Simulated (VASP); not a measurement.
**Au under a change of volume**

Wanted: the elastic response of Au to a change of volume, with a fit that predicts a row left out.

Program: VASP 6.6.1. Level of theory: PBEsol; plane waves and PAW (Au), in the first sound run; inputs show where later runs differ. Results are calculated unless marked as measured.

## Step 1: The starting structure

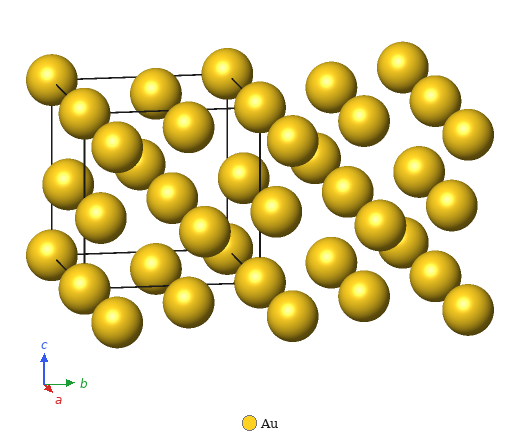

The starting structure, seen slightly off an axis (gold yellow). 2×2×1 cells are drawn. This picture shows the conventional cell, with its axes. Some periodic images of atoms are drawn too.

## Step 2: Relax the crystal, PBEsol

The series starts from the cell that this level prefers, so that zero strain is near zero stress.

Level: PBEsol; plane waves and PAW (Au).

The input, INCAR:

```
SYSTEM = Au
PREC = Accurate
ENCUT = 450
EDIFF = 1E-07
NELM = 120
ISMEAR = 1
SIGMA = 0.15
LREAL = .FALSE.
ALGO = Normal
GGA = PS
NBANDS = 11
LASPH = .TRUE.
LORBIT = 11
LWAVE = .FALSE.
LCHARG = .FALSE.
KPAR = 8
IBRION = 2
NSW = 40
ISIF = 3
EDIFFG = -0.005
POTIM = 0.4
```

The input, POSCAR:

```
Au
1.0
    0.0000000000      2.0400000000      2.0400000000
    2.0400000000      0.0000000000      2.0400000000
    2.0400000000      2.0400000000      0.0000000000
Au
1
Direct
    0.0000000000      0.0000000000      0.0000000000
```

The input, KPOINTS:

```
Automatic mesh
0
Gamma
25 25 25
0 0 0
```

The projector-augmented-wave data sets are Au (PBE family, release 64).

Started as:

```sh
mpirun -np 8 vasp_std
```

The log of the run:

```text
[banner, memory and clock lines left out]
running    8 mpi-ranks, on    1 nodes
[...]
|                                                                             |
|           W    W    AA    RRRRR   N    N  II  N    N   GGGG   !!!           |
|           W    W   A  A   R    R  NN   N  II  NN   N  G    G  !!!           |
|           W    W  A    A  R    R  N N  N  II  N N  N  G       !!!           |
|           W WW W  AAAAAA  RRRRR   N  N N  II  N  N N  G  GGG   !            |
|           WW  WW  A    A  R   R   N   NN  II  N   NN  G    G                |
|           W    W  A    A  R    R  N    N  II  N    N   GGGG   !!!           |
|                                                                             |
|     For optimal performance we recommend to set                             |
|       NCORE = 2 up to number-of-cores-per-socket                            |
|     NCORE specifies how many cores store one orbital (NPAR=cpu/NCORE).      |
|     This setting can greatly improve the performance of VASP for DFT.       |
[...]
DAV:   2    -0.392253276405E+01    0.35340E-03   -0.10706E-03 10385   0.274E-01    0.480E-02
DAV:   3    -0.392251600999E+01    0.16754E-04   -0.64141E-05 11351   0.650E-02    0.347E-02
DAV:   4    -0.392251432790E+01    0.16821E-05   -0.25816E-06 10700   0.117E-02    0.760E-04
DAV:   5    -0.392251428037E+01    0.47532E-07   -0.43753E-08  8373   0.184E-03
   2 F= -.39225143E+01 E0= -.39222491E+01  d E =0.254029E-05
 trial-energy change:    0.000003  1 .order    0.000001   -0.000026    0.000029
 step:   0.4429(harm=  0.4753)  dis= 0.00000  next Energy=    -3.922522 (dE=-0.564E-05)
[...]
N       E                     dE             d eps       ncg     rms          rms(c)
DAV:   1    -0.392263721498E+01   -0.12289E-03   -0.21182E-03 10472   0.450E-01    0.638E-02
DAV:   2    -0.392252546411E+01    0.11175E-03   -0.33218E-04 10346   0.153E-01    0.265E-02
DAV:   3    -0.392252149320E+01    0.39709E-05   -0.19923E-05 11351   0.362E-02    0.192E-02
DAV:   4    -0.392252242190E+01   -0.92870E-06   -0.81406E-07 10673   0.655E-03    0.589E-04
DAV:   5    -0.392252244419E+01   -0.22291E-07   -0.13026E-08  5920   0.103E-03
   3 F= -.39225224E+01 E0= -.39222574E+01  d E =-.562353E-05
[...]
reached required accuracy - stopping structural energy minimisation
```

Run time: 11 s. Hardware: 8 MPI ranks of Intel Xeon 6975P-C (Granite Rapids), shared host; peak memory 1.4 GiB; 69 s of CPU time.

Lines that name or quote the potential files are left out of all logs, and their timing lines are given in words.

OUTCAR, selected parts (step 2):

```text
  Total        0.0004655      0.0004655      0.0004655     -0.0000000     -0.0000000     -0.0000000
  in kB        0.0438886      0.0438886      0.0438886     -0.0000000     -0.0000000     -0.0000000
  external PRESSURE =       0.0438886 kB  Pullay stress =       0.0000000 kB

 POSITION                                       TOTAL-FORCE (eV/Angst)
 -----------------------------------------------------------------------------------
      0.00000      0.00000      0.00000         0.000000      0.000000      0.000000
 -----------------------------------------------------------------------------------
    total drift:                                0.000000      0.000000      0.000000

  FREE ENERGIE OF THE ION-ELECTRON SYSTEM (eV)
  ---------------------------------------------------
  free  energy   TOTEN  =        -3.9225224442 eV

  energy  without entropy=       -3.9217273510  energy(sigma->0) =       -3.92225741

 reached required accuracy - stopping structural energy minimisation

[... 3 further parts left out ...]
[key lines of the parts left out:]
E-fermi :   9.3615
```

Numbers from this step:

- energy(sigma→0) of the program: -3.9223 eV
- stress, compression positive: xx, yy, zz 0.00, 0.00, 0.00 GPa
- volume: 16.992 Å³
- ionic steps: 3

## Step 3: Relax at fixed volume, PBEsol

One member in full: the volume is scaled by 1.06, and the cell is held.

Level: PBEsol; plane waves and PAW (Au).

Edit INCAR of step 2 so:

```diff
@@ -15,7 +15,8 @@
 LCHARG = .FALSE.
-KPAR = 8
+KPAR = 2
 IBRION = 2
 NSW = 40
-ISIF = 3
-EDIFFG = -0.005
+ISIF = 2
+EDIFFG = -0.004
 POTIM = 0.4
+MAXMIX = 40
```

The input, POSCAR:

```
Au
1.0
    0.0000000000      2.0805422040      2.0805422040
    2.0805422040      0.0000000000      2.0805422040
    2.0805422040      2.0805422040      0.0000000000
Au
1
Direct
    0.0000000000      0.0000000000      0.0000000000
```

KPOINTS is that of step 2.

Started as:

```sh
mpirun -np 2 vasp_std
```

The log of the run:

```text
[banner, memory and clock lines left out]
running    2 mpi-ranks, on    1 nodes
[...]
[... a notice as in an earlier step ...]

 LDA part: xc-table for (Slater+PW92), standard interpolation
 POSCAR, INCAR and KPOINTS ok, starting setup
[...]
entering main loop
       N       E                     dE             d eps       ncg     rms          rms(c)
DAV:   1     0.412641507444E+02    0.41264E+02   -0.51721E+03 10898   0.780E+02
DAV:   2    -0.370672443634E+01   -0.44971E+02   -0.42390E+02 11213   0.176E+02
DAV:   3    -0.422955328601E+01   -0.52283E+00   -0.52228E+00 11479   0.186E+01
DAV:   4    -0.423125045716E+01   -0.16972E-02   -0.16971E-02 11195   0.124E+00
[...]
DAV:   9    -0.389355057849E+01    0.12127E-04   -0.68639E-06 11228   0.250E-02    0.144E-02
DAV:  10    -0.389355389735E+01   -0.33189E-05   -0.11971E-06 11158   0.102E-02    0.218E-03
DAV:  11    -0.389355388240E+01    0.14954E-07   -0.49508E-08  7038   0.190E-03
   1 F= -.38935539E+01 E0= -.38933138E+01  d E =-.389355E+01
[...]
reached required accuracy - stopping structural energy minimisation
```

Wall time 11 s (2 MPI ranks); peak memory 0.35 GiB; 20 s of CPU time.

Parts of OUTCAR (step 3):

```text
  Total       -0.9629190     -0.9629190     -0.9629190     -0.0000000      0.0000000     -0.0000000
  in kB      -85.6526375    -85.6526375    -85.6526375     -0.0000000      0.0000000     -0.0000000
  external PRESSURE =     -85.6526375 kB  Pullay stress =       0.0000000 kB

 POSITION                                       TOTAL-FORCE (eV/Angst)
 -----------------------------------------------------------------------------------
      0.00000      0.00000      0.00000        -0.000000     -0.000000     -0.000000
 -----------------------------------------------------------------------------------
    total drift:                                0.000000      0.000000      0.000000

  FREE ENERGIE OF THE ION-ELECTRON SYSTEM (eV)
  ---------------------------------------------------
  free  energy   TOTEN  =        -3.8935538824 eV

  energy  without entropy=       -3.8928337614  energy(sigma->0) =       -3.89331384

[... 2 parts as in an earlier step ...]

[... 2 further parts left out ...]
[key lines of the parts left out:]
E-fermi :   8.3903
```

Read from the output:

```
energy(sigma→0) of the program : -3.8933 eV
stress, compression positive   : xx, yy, zz -8.57, -8.57, -8.57 GPa
ionic steps                    : 1
```

## Step 4: The whole series

The other members went through these steps as far as the tables show, with the same cutoff and, step by step, the same mesh; 8 runs are not shown. The session took 0.094 core hours (wall time by ranks) on a shared machine.

```csv
volume over the relaxed volume,volume (Å³/atom),pressure (GPa),energy above the unstrained row (meV/atom)
0.940,15.973,12.948,38.601
0.960,16.313,8.042,16.407
0.980,16.652,?,?
0.990,16.822,1.816,0.980
1,16.992,0.007,0.000
1.010,17.162,-1.681,0.875
1.020,17.332,-3.256,3.478
1.040,17.672,-6.093,13.405
1.060,18.012,-8.565,28.946
```

## Step 5: Stress from the known rows

A least-squares cubic through the 8 rows shown, with u the logarithm of the volume ratio: pressure = − 705.9 u³ + 513.8 u² − 174.7 u + 0.007151 (GPa), r.m.s. residual 7.4e-4 GPa.

At u = -0.02020 this predicts 3.751 GPa.

## Step 6: The withheld row

The calculation gives 3.752 GPa, so the prediction is 0.001 GPa too low.

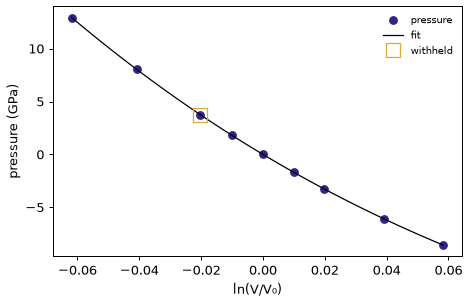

The rows, the fit and the withheld row.

A cubic of the pressure in ln(V/V₀) through all rows has the slope −B at V₀: B = 175 GPa, and its curvature gives B′ = 5.9.

## Step 7: Summary of results

| Property | Result |
| --- | --- |
| error of the predicted pressure | -0.001 GPa |
| bulk modulus | 175 GPa |

**Reading.** These are static values: temperature and zero-point motion are left out. In a metal the slopes also depend on mesh and smearing, which were held through the series.

[Lines on the potential files, build, host, timing and source positions are cut from VASP's logs without a mark.]

[Logs are printed without paths, hosts, clocks, repeated set-up lines and the standing remarks that a program may print on its own settings, such as how far it seeks lower states.]

[Hosts, paths, dates, database ids (printed as entryN), source tags and the programs' standing remarks are cut or masked in the printed files.]

[In band tables of VASP the shares of atoms and orbitals are scaled to a sum of 1 inside the atoms' spheres.]
